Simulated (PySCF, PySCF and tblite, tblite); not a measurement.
# C₄H₇NO: a path driven as rotation about a bond, and NMR exchange

How fast is rotation about a bond in C₄H₇NO (`CN/C=C/C=O`), and when do the exchanging lines merge?

Computed with tblite 0.8.0 (tight binding) and PySCF 2.14.0 (DFT, with response routines of our own); each step states its level. Atoms count from 0 throughout.

### Step 1. The starting structure

13 atoms, charge 0, multiplicity 1; geometry from: force field or distance geometry start.

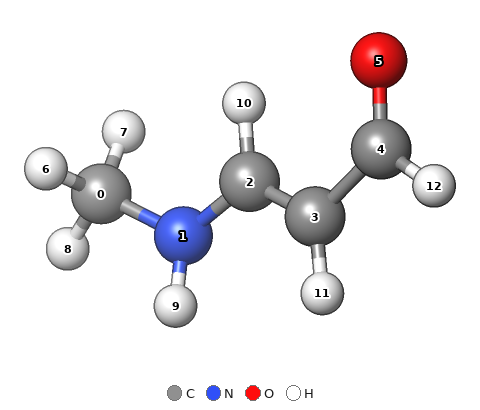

The starting geometry (carbon grey, nitrogen blue, oxygen red, hydrogen white), atoms numbered.

### Step 2. GFN2-xTB relaxation, start minimum

Job settings and geometry (Å):

```
{"job": {"xc": "GFN2-xTB", "basis": "xTB", "kind": "relax"}, "charge": 0, "multiplicity": 1}
C     -2.187700     0.382500    -0.566200
N     -0.835400     0.016400    -0.877500
C      0.217200     0.116200     0.029000
C      1.417400    -0.428200    -0.099600
C      2.444900    -0.229900     0.960600
O      2.254500     0.405200     1.980700
H     -2.636900    -0.316500     0.142100
H     -2.237000     1.398800    -0.138600
H     -2.789400     0.368900    -1.480100
H     -0.726700    -0.703400    -1.579200
H     -0.032600     0.735800     0.891500
H      1.694500    -1.046700    -0.938500
H      3.412700    -0.698600     0.742100
```

Launch:

```
$ OMP_NUM_THREADS=1 python ens_run.py task.json out
```

One launch serves the whole session.

Output:

```text
step      E/eV     max force
  0    -519.01825    2.852
  1    -519.08826    1.742
  2    -519.11905    0.307
  3    -519.12349    0.310
  4    -519.12864    0.252
  5    -519.13283    0.137
  6    -519.13528    0.133
  7    -519.13892    0.129
  8    -519.14012    0.086
  9    -519.14072    0.059
 10    -519.14120    0.057
 11    -519.14178    0.076
 12    -519.14229    0.068
 13    -519.14267    0.051
 14    -519.14298    0.045
 15    -519.14327    0.047
 16    -519.14352    0.045
 17    -519.14374    0.038
 18    -519.14403    0.047
 19    -519.14446    0.068
 20    -519.14507    0.095
 21    -519.14578    0.100
 22    -519.14647    0.078
 23    -519.14703    0.057
 24    -519.14744    0.046
 25    -519.14773    0.044
 26    -519.14792    0.031
 27    -519.14807    0.032
 28    -519.14822    0.036
 29    -519.14841    0.045
 30    -519.14867    0.044
 31    -519.14898    0.047
 32    -519.14936    0.052
 33    -519.14985    0.075
 34    -519.15048    0.087
 35    -519.15121    0.079
 36    -519.15190    0.074
 37    -519.15255    0.083
 38    -519.15317    0.081
 39    -519.15357    0.103
 40    -519.15416    0.070
 41    -519.15473    0.057
 42    -519.15608    0.073
 43    -519.15656    0.056
 44    -519.15745    0.058
 45    -519.15821    0.062
 46    -519.15879    0.061
 47    -519.15922    0.065
 48    -519.15959    0.048
 49    -519.15981    0.044
 50    -519.15995    0.032
 51    -519.16006    0.025
 52    -519.16017    0.024
 53    -519.16028    0.021
 54    -519.16040    0.027
 55    -519.16058    0.033
 56    -519.16080    0.039
 57    -519.16100    0.043
 58    -519.16120    0.043
 59    -519.16132    0.066
 60    -519.16100    0.111
 61    -519.16161    0.042
 62    -519.16171    0.024
 63    -519.16187    0.026
 64    -519.16191    0.027
 65    -519.16195    0.012
 66    -519.16199    0.013
 67    -519.16199    0.007
 68    -519.16200    0.010
 69    -519.16202    0.008
 70    -519.16202    0.009
 71    -519.16203    0.008
 72    -519.16204    0.007
 73    -519.16204    0.008
 74    -519.16205    0.007
 75    -519.16206    0.006
 76    -519.16206    0.004
 77    -519.16206    0.004
 78    -519.16207    0.004
 79    -519.16207    0.006
 80    -519.16207    0.007
 81    -519.16208    0.005
 82    -519.16208    0.005
 83    -519.16208    0.004
 84    -519.16209    0.003
 85    -519.16209    0.002
```

Gain 0.144 eV; displacement 0.33 Å root mean square.

### Step 3. Relaxed scan, rotation

Job settings and geometry (Å):

```
{"job": {"xc": "GFN2-xTB", "basis": "xTB", "coordinate": [["t", [2, 3, 4, 5], 0.25], ["t", [2, 3, 4, 12], 0.25], ["t", [11, 3, 4, 5], 0.25], ["t", [11, 3, 4, 12], 0.25]], "kind": "drive"}, "charge": 0, "multiplicity": 1}
C     -2.185396     0.379315    -0.570291
N     -0.880745    -0.202651    -0.721884
C      0.168921     0.056177     0.067019
C      1.405996    -0.484958    -0.046218
C      2.443464    -0.113018     0.873280
O      2.335747     0.675481     1.792101
H     -2.936766    -0.392759    -0.383048
H     -2.176465     1.068633     0.271290
H     -2.472309     0.928857    -1.470832
H     -0.756615    -0.863039    -1.474779
H     -0.000324     0.767531     0.865624
H      1.637665    -1.199787    -0.821237
H      3.412439    -0.619296     0.685327
```

Output:

```text
point  coordinate     E/eV
  0    104.400     -519.13422
  1    119.000     -519.05340
  2    133.600     -518.92670
  3    148.600     -518.77720
  4    164.200     -518.66602
  5    179.900     -518.61636
  6    195.600     -518.65767
  7    211.100     -518.76847
  8    226.100     -518.90545
  9    240.900     -519.02928
 10    255.400     -519.10886
 11    269.900     -519.14221
```

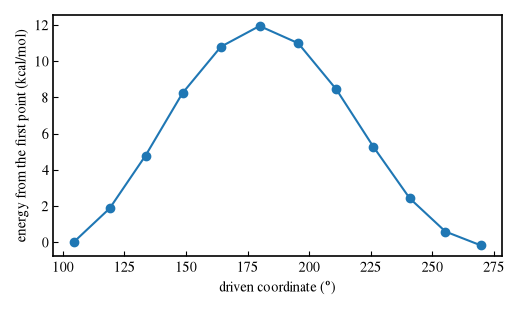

Energy along the scan.

### Step 4. Nudged elastic band, leg 1

The job, as its differences from that of step 3:

```diff
@@ -1,2 +1,2 @@
-{"job": {"xc": "GFN2-xTB", "basis": "xTB", "coordinate": [["t", [2, 3, 4, 5], 0.25], ["t", [2, 3, 4, 12], 0.25], ["t", [11, 3, 4, 5], 0.25], ["t", [11, 3, 4, 12], 0.25]], "kind": "drive"}, "charge": 0, "multiplicity": 1}
+{"job": {"xc": "GFN2-xTB", "basis": "xTB", "kind": "neb"}, "charge": 0, "multiplicity": 1}
 C     -2.185396     0.379315    -0.570291
```

Output:

```text
image   E - E0 / eV
  0       0.0000
  1       0.0424
  2       0.2708
  3       0.5450
  4       0.3397
  5       0.0796
  6       0.0189
```

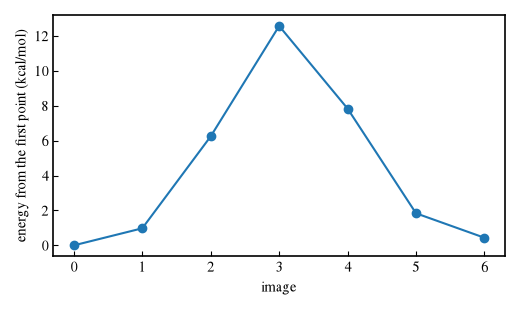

Energy along the band.

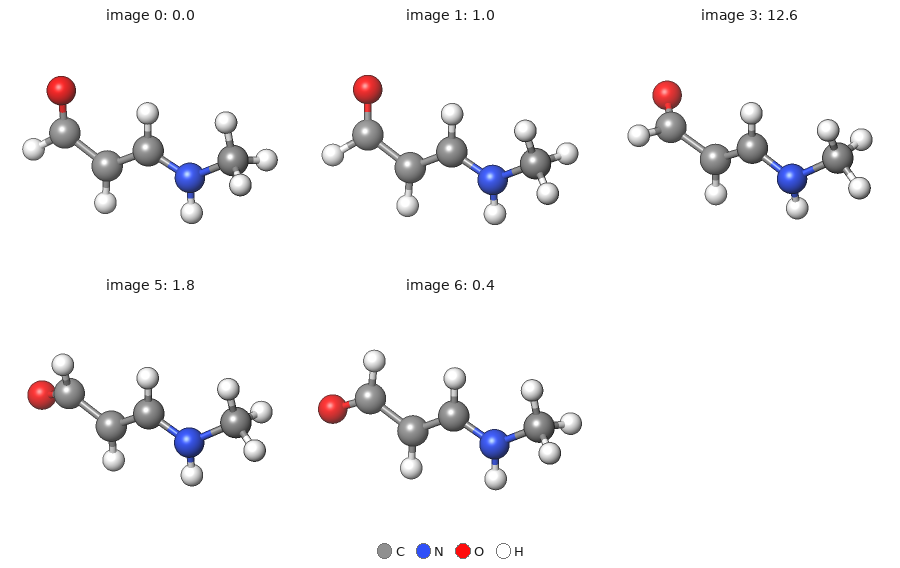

Images along the band, with energies in kcal/mol.

### Step 5. Saddle search, leg 1

Job settings and geometry (Å):

```
{"job": {"xc": "GFN2-xTB", "basis": "xTB", "kind": "saddle"}, "charge": 0, "multiplicity": 1}
C     -2.158953     0.414180    -0.554530
N     -0.821020    -0.045003    -0.835332
C      0.188440     0.164242     0.067861
C      1.325768    -0.528939     0.127900
C      2.443813    -0.204097     1.038236
O      2.604475    -0.647465     2.141219
H     -2.689842    -0.224894     0.162465
H     -2.110482     1.423052    -0.146688
H     -2.728047     0.442000    -1.483343
H     -0.772328    -0.924922    -1.330081
H      0.029760     1.011109     0.722337
H      1.499245    -1.381463    -0.514812
H      3.189170     0.502200     0.604769
```

Output:

```text
step      E/eV     max force
  0    -518.61704   0.0030
lowest wavenumbers (cm-1): -311.8 110.1 138.7 153.2 208.1 347.7
```

Point group C1; 1 imaginary mode, 312i cm⁻¹, carried by H12, H11, O5, C4. Steps downhill from it reached both ends.

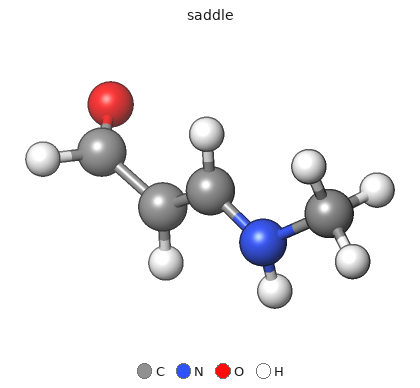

The saddle point.

### Step 6. DFT refinement, start: PBE0-D3(BJ)/def2-SVP

Job settings and geometry (Å):

```
{"job": {"xc": "PBE0", "basis": "def2-SVP", "kind": "refine"}, "charge": 0, "multiplicity": 1}
C     -2.185396     0.379315    -0.570291
N     -0.880745    -0.202651    -0.721884
C      0.168921     0.056177     0.067019
C      1.405996    -0.484958    -0.046218
C      2.443464    -0.113018     0.873280
O      2.335747     0.675481     1.792101
H     -2.936766    -0.392759    -0.383048
H     -2.176465     1.068633     0.271290
H     -2.472309     0.928857    -1.470832
H     -0.756615    -0.863039    -1.474779
H     -0.000324     0.767531     0.865624
H      1.637665    -1.199787    -0.821237
H      3.412439    -0.619296     0.685327
```

Output:

```text
step      E/eV     max force
  0     -7783.96308   0.5403
  1     -7783.99209   0.1818
  2     -7783.99279   0.0524
  3     -7783.99243   0.1289
  4     -7783.99298   0.0250
  5     -7783.99300   0.0498
  6     -7783.99310   0.0185
  7     -7783.99309   0.0081
```

Wall time 54 s (1 thread of Arm Neoverse V2, shared host); peak memory 0.55 GiB.

Gain 0.030 eV; displacement 0.05 Å root mean square.

**DFT refinement, saddle of leg 1: PBE0-D3(BJ)/def2-SVP**

Job settings and geometry (Å):

```
{"job": {"xc": "PBE0", "basis": "def2-SVP", "kind": "refine"}, "charge": 0, "multiplicity": 1}
C     -2.158953     0.414180    -0.554530
N     -0.821020    -0.045003    -0.835332
C      0.188440     0.164242     0.067861
C      1.325768    -0.528939     0.127900
C      2.443813    -0.204097     1.038236
O      2.604475    -0.647465     2.141219
H     -2.689842    -0.224894     0.162465
H     -2.110482     1.423052    -0.146688
H     -2.728047     0.442000    -1.483343
H     -0.772328    -0.924922    -1.330081
H      0.029760     1.011109     0.722337
H      1.499245    -1.381463    -0.514812
H      3.189170     0.502200     0.604769
```

Output:

```text
step      E/eV     max force
  0     -7783.26086   0.7053
  1     -7783.29873   0.2120
  2     -7783.29889   0.1218
  3     -7783.30013   0.0523
  4     -7783.30036   0.0632
  5     -7783.30045   0.0310
  6     -7783.30053   0.0037
```

Wall time 48 s (1 thread of Arm Neoverse V2, shared host); peak memory 0.55 GiB.

Gain 0.040 eV; displacement 0.04 Å root mean square.

DFT refinement, end: PBE0-D3(BJ)/def2-SVP:

Job settings and geometry (Å):

```
{"job": {"xc": "PBE0", "basis": "def2-SVP", "kind": "refine"}, "charge": 0, "multiplicity": 1}
C     -2.122014     0.493623    -0.731252
N     -0.903117    -0.262470    -0.654310
C      0.190372     0.108996     0.030356
C      1.309783    -0.634619     0.176397
C      2.446661    -0.159549     0.908216
O      3.480042    -0.767332     1.091854
H     -2.925259     0.011435    -0.165274
H     -1.957801     1.488300    -0.321526
H     -2.443366     0.592015    -1.770489
H     -0.911223    -1.187956    -1.055642
H      0.139336     1.096223     0.473703
H      1.378439    -1.621717    -0.257566
H      2.315807     0.862698     1.326058
```

Output:

```text
step      E/eV     max force
  0     -7783.94253   0.5360
  1     -7783.97570   0.1829
  2     -7783.97641   0.0463
  3     -7783.97627   0.1012
  4     -7783.97666   0.0301
  5     -7783.97667   0.0383
  6     -7783.97671   0.0114
```

It took 47 s on 1 thread of Arm Neoverse V2, shared host; peak memory 0.55 GiB.

Relaxing gained 0.034 eV and moved the atoms by 0.06 Å on average (rms).

### Step 7. Shieldings, start: PBE0/pcSseg-1

Job settings and geometry (Å):

```
{"job": {"kind": "nmr", "xc": "PBE0", "basis": "pcSseg-1", "pop": false}, "charge": 0, "multiplicity": 1}
C     -2.185843     0.385662    -0.566304
N     -0.897195    -0.229606    -0.726360
C      0.174572     0.023941     0.041055
C      1.423643    -0.510506    -0.064969
C      2.442656    -0.094779     0.880712
O      2.287308     0.706624     1.782830
H     -2.978190    -0.362341    -0.394973
H     -2.159069     1.052783     0.305833
H     -2.467958     0.990131    -1.445491
H     -0.785429    -0.889785    -1.486412
H      0.019220     0.747942     0.850866
H      1.680031    -1.240143    -0.838334
H      3.441866    -0.579436     0.727898
```

Output:

```text
coarse grid: 10832 points
cycle   1  E = -286.0382570498  dE =  8.703e-01  |g| = 8.026e-01  |ddm| = 3.156e+00
cycle   2  E = -285.4740567525  dE =  5.642e-01  |g| = 1.789e+00  |ddm| = 3.746e+00
cycle   3  E = -286.1759972797  dE = -7.019e-01  |g| = 1.479e-01  |ddm| = 3.063e+00
cycle   4  E = -286.1800757263  dE = -4.078e-03  |g| = 8.411e-02  |ddm| = 2.168e-01
cycle   5  E = -286.1817112538  dE = -1.636e-03  |g| = 2.336e-02  |ddm| = 8.806e-02
cycle   6  E = -286.1818178974  dE = -1.066e-04  |g| = 9.530e-03  |ddm| = 2.267e-02
cycle   7  E = -286.1818370866  dE = -1.919e-05  |g| = 2.925e-03  |ddm| = 9.536e-03
cycle   8  E = -286.1818391110  dE = -2.024e-06  |g| = 8.307e-04  |ddm| = 3.981e-03
final grid: 104640 points
cycle   9  E = -286.2253246457  dE = -9.565e-06  |g| = 1.233e-02  |ddm| = 2.640e-02
cycle  10  E = -286.2252425076  dE =  8.214e-05  |g| = 2.391e-02  |ddm| = 3.212e-02
cycle  11  E = -286.2253549364  dE = -1.124e-04  |g| = 2.232e-03  |ddm| = 2.397e-02
cycle  12  E = -286.2253559978  dE = -1.061e-06  |g| = 2.311e-04  |ddm| = 2.215e-03
cycle  13  E = -286.2253560035  dE = -5.656e-09  |g| = 1.913e-04  |ddm| = 3.786e-04
cycle  14  E = -286.2253560119  dE = -8.432e-09  |g| = 2.414e-05  |ddm| = 1.517e-04
cycle  15  E = -286.2253560120  dE = -1.036e-10  |g| = 1.099e-05  |ddm| = 2.650e-05
converged SCF energy = -286.2253560120

GIAO shielding tensors (ppm)
atom      isotropic    diamagn.    paramagn.     s11        s22        s33       span
  0 C      147.590     243.494     -95.904    127.990    128.664    186.116     58.127
  1 N      166.452     326.364    -159.912     94.123    184.819    220.414    126.291
  2 C       30.460     257.012    -226.552    -65.610     24.893    132.097    197.707
  3 C       83.664     258.966    -175.302      1.389    110.227    139.376    137.987
  4 C       -1.956     241.945    -243.900    -96.636     -8.419     99.189    195.825
  5 O     -228.850     404.858    -633.709   -731.743   -339.796    384.988   1116.730
  6 H       28.147      27.430       0.718     23.647     26.228     34.566     10.919
  7 H       28.434      28.971      -0.538     25.100     27.287     32.914      7.814
  8 H       28.134      27.378       0.756     23.613     26.198     34.589     10.976
  9 H       27.989      34.613      -6.624     19.979     29.634     34.355     14.375
 10 H       23.924      32.639      -8.715     21.474     22.634     27.664      6.190
 11 H       26.338      33.094      -6.756     23.321     25.799     29.894      6.573
 12 H       22.154      25.201      -3.047     20.083     21.774     24.604      4.521
```

Wall time 9.4 s (1 thread of Arm Neoverse V2, shared host); peak memory 0.67 GiB.

This run: HOMO -6.19 eV, LUMO -0.74 eV; dipole 5.67 D.

(Part 1 of 2 ends here.)
